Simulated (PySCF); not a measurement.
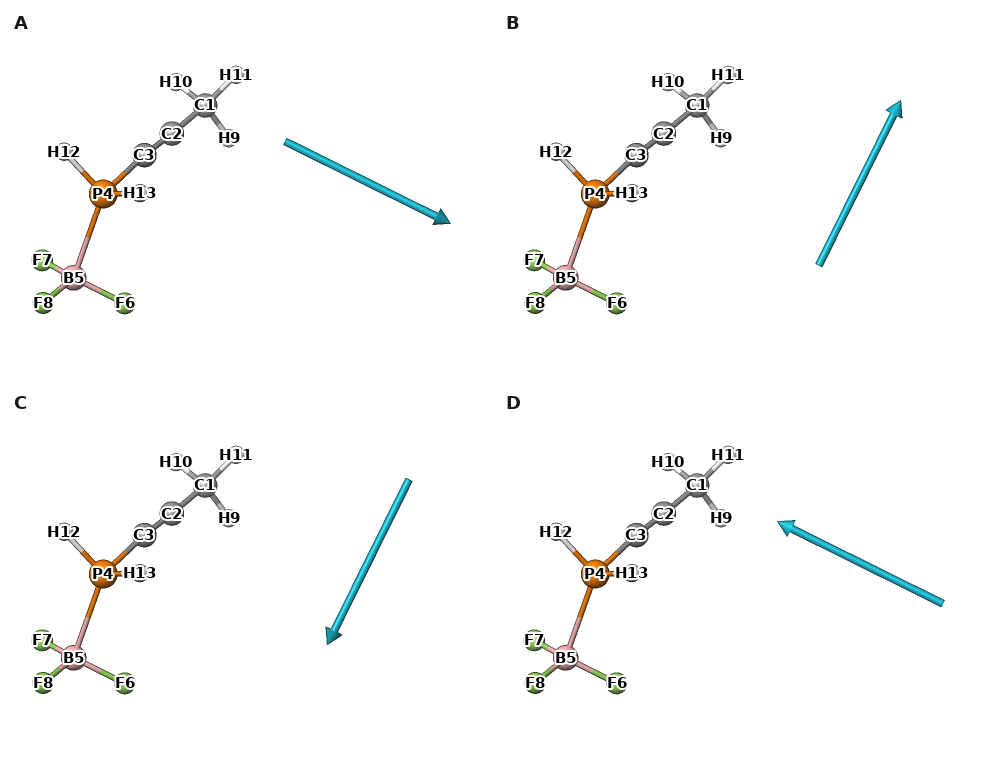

The same molecule four times, each with an arrow. Computed geometry: GFN2-xTB optimisation. No frequency run is at hand to confirm it as a minimum. Method: CAM-B3LYP/def2-SVPD, gas phase (PySCF 2.14.0).

**Which arrow points along the dipole moment, from the negative to the positive end?**

B. The dipole moment is 5.98 D; it points from the side of F8 to the side of H11 (the outermost atoms at the two ends).

The geometry is semi-empirical. Around B, P such bond lengths and angles can be off by a tenth of an ångström or more and by several degrees, and values that hang on the shape move with them.

Cost: the TDDFT CAM-B3LYP/def2-SVPD run behind this (13 atoms in its input) took 53 s on one thread of Arm Neoverse V1, with a peak memory of 0.95 GiB. The host was shared, so the time is rough.
